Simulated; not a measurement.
# Graphene 3 layers (ABC stacking) from above and from the side

Graphene 3 layers (ABC stacking); a = 2.465 Å in the plane. Cell and atoms were relaxed with PBE with D3(BJ) dispersion.

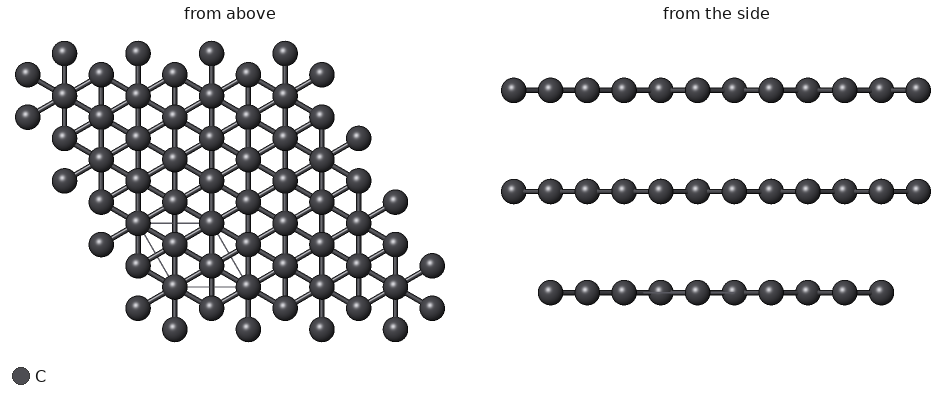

Three layers lie on one another. The gap between them, from the highest nuclei of one to the lowest of the next, measures 3.39 Å, and no bonds cross it. Atoms on its two sides lie straight above one another. Each C has three C neighbours, 1.42 Å away, in a flat triangle.

Measured cost: 11 s on 4 threads of Arm Neoverse V1, shared host (cell relaxation, PBE-D3(BJ), C, 6 atoms, k-mesh 18×18×1, cutoff 420 eV).
